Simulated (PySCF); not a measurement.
**C$_{2}$H$_{4}$FNS, SMILES `NC(=S)CF`: what the electrons do**

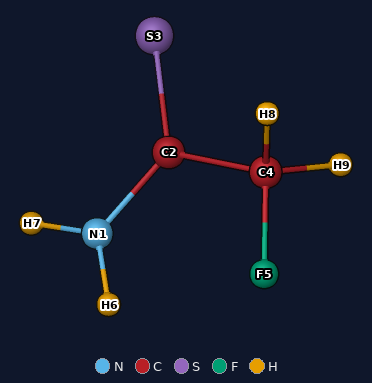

The molecule, with its atoms numbered as below. No frequency check shows the geometry to be a minimum.

Geometry (Å), atoms numbered from 1:

```
N1       0.1692   -1.4667    0.0002
C2      -0.1771   -0.1769    0.0001
S3      -1.7307    0.3347   -0.0002
C4       0.9423    0.8283    0.0006
F5       2.1734    0.2217   -0.0006
H6       1.1377   -1.7465    0.0000
H7      -0.5541   -2.1665   -0.0001
H8       0.8860    1.4591    0.8936
H9       0.8850    1.4611   -0.8913
```

### 1. Bonding charge

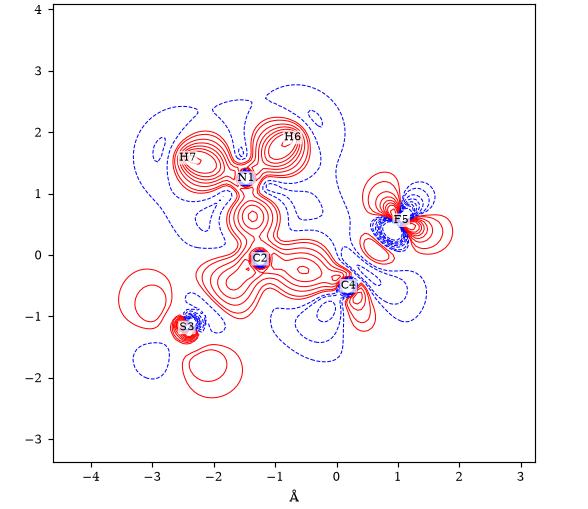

Deformation density (molecule less spherical, spin-averaged free atoms) in the plane of N1, C2, S3, C4, F5, H6 and H7; contours at ±0.05 to ±0.8 e/Å³; solid red lines: gain, dashed blue lines: loss.

Level of theory: LDA (SVWN)/6-311+G** (PySCF), at a geometry from GFN2-xTB.

**Describe the bonding that the map shows.**

N1–H7: +0.80 e/Å³ at the bond critical point (bond length 1.01 Å). N1–H6: +0.79 e/Å³ at the bond critical point (bond length 1.01 Å). C2–C4: +0.51 e/Å³ at the bond critical point (bond length 1.50 Å). N1–C2: +0.40 e/Å³ at the bond critical point (bond length 1.33 Å). C2–S3: +0.11 e/Å³ at the bond critical point (bond length 1.64 Å); up to 0.6 Å beside the axis the gain reaches +0.44 e/Å³. C4–F5: −0.10 e/Å³ at the bond critical point (bond length 1.37 Å); up to 0.6 Å beside the axis the gain reaches +0.18 e/Å³. In all, 2.0 electrons gather in the regions of gain relative to the promolecule. A small or negative value marks a very polar bond, one between electron-rich atoms, whose free-atom densities already overlap strongly, a long bond to a heavier atom, or a closed-shell contact such as a hydrogen bond.

**Where do the Hirshfeld charges lie?**

The highest Hirshfeld charge is on H7 (+0.14 e), the lowest on S3 (−0.21 e).

| atom | charge (e) |
| --- | --- |
| N1 | −0.13 |
| C2 | +0.04 |
| S3 | −0.21 |
| C4 | +0.01 |
| F5 | −0.10 |
| H6 | +0.13 |
| H7 | +0.14 |
| H8 | +0.07 |
| H9 | +0.07 |

### 2. Electrostatic potential

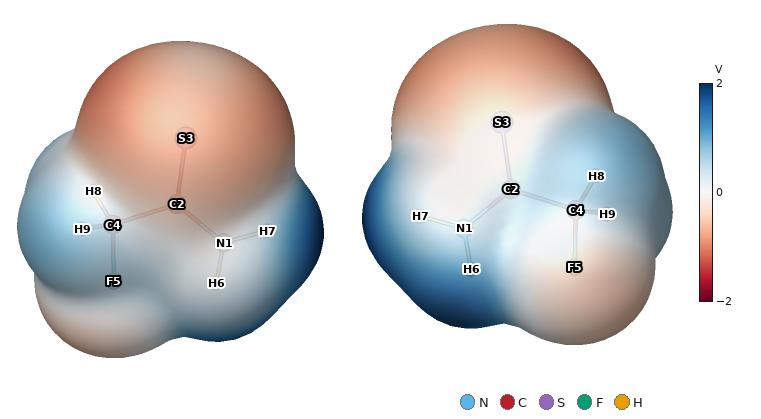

Electrostatic potential on the surface of electron density 0.001 a.u. (back view left, front view right).

**Where are the extremes of the potential on the surface?**

Highest: 1.99 V, 1.2 Å from H7. Further maxima include 0.96 V, 1.3 Å from H8, and at like points elsewhere; −0.40 V, 2.0 Å from S3. Lowest: −1.02 V, 2.3 Å from S3. Further minima include −0.88 V, 2.3 Å from S3; −0.55 V, 1.7 Å from F5. The surface is sampled at points, so like sites can differ by a few per cent and only the strongest of them is named.

### 3. Excited states

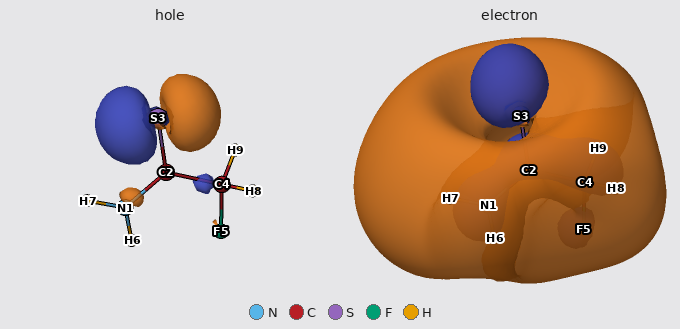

Leading natural transition orbital pair of T₃ (TDA triplet states); the surfaces enclose about 70 % of each orbital's density.

Method: CAM-B3LYP/def2-SVPD; geometry: GFN2-xTB; program: PySCF.

**Characterise the state.**

5.81 eV (214 nm), spin-forbidden from the singlet ground state, n → diffuse (Rydberg-like) orbital; the leading pair carries 100 %; hole on S3 (84 %) and C2 (6 %), electron on S3 (34 %), H7 (21 %) and C2 (9 %) (atom shares of so diffuse an orbital are rough); their centroids lie 1.2 Å apart. In canonical orbitals it is mainly HOMO → LUMO+1 (80 %). The HOMO–LUMO gap is 7.64 eV.

### 4. Removing or adding an electron

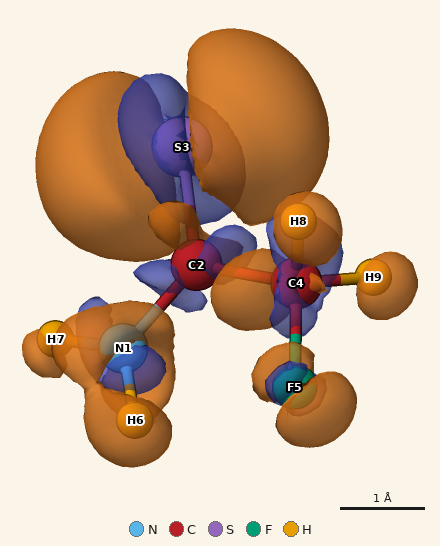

Fukui function f⁻ = ρ(N) − ρ(N−1) at fixed geometry, surfaces at ±0.02 e/Å³ (orange positive, blue negative).

Method: LDA (SVWN)/def2-SVPD; geometry: GFN2-xTB; program: PySCF.

**On which atoms does the density change most on removal of an electron?**

f⁻ (Hirshfeld-condensed) is largest on S3 (0.57); the vertical ionisation energy is 8.96 eV (the stability of the cation's solution wasn't checked). Condensed values hint at sites of electrophilic attack but needn't mark the atom that reacts. Orbital relaxation makes it negative in places (0.19 e in all).

### 5. Localised orbitals

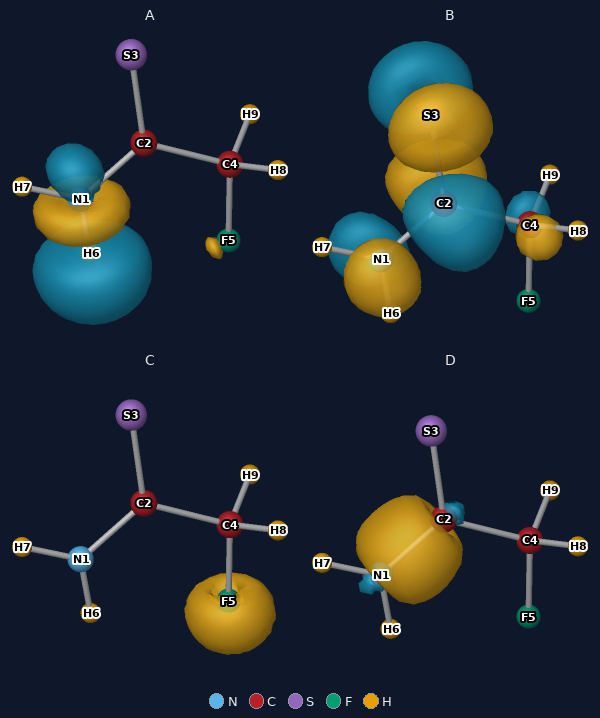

Intrinsic bond orbitals (IBO), occupied and valence-virtual; each surface holds about 80 % of the orbital's density. Energies are diagonal elements of the Fock matrix.

PySCF calculation, r2SCAN/cc-pVDZ, gas phase; geometry: GFN2-xTB.

**Identify each orbital.**

By panel:
- A: σ* orbital H6–N1, mostly on H6 (H6 64 %, N1 34 %; 6.7 eV)
- B: delocalised π* orbital mainly over C2, S3 and N1 (C2 55 %, S3 25 %, N1 18 %; −0.3 eV)
- C: lone pair on F5 (sp0.4-type) (F5 100 %; −23.2 eV)
- D: σ bond N1–C2 (N1 57 %, C2 42 %; −19.8 eV)

**Which has the smallest and which the largest spatial spread?**

Smallest: C (0.58 Å); largest: B (1.41 Å).

**How do all the valence pairs divide up?**

15 pairs: 8 σ bonds, 5 lone pairs, 1 strongly polarised pair and 1 two-centre π bond.

The PySCF runs shown took 14 s, 6.6 min, 57 s and 20 s on 1 thread of Arm Neoverse V2, on a shared host.
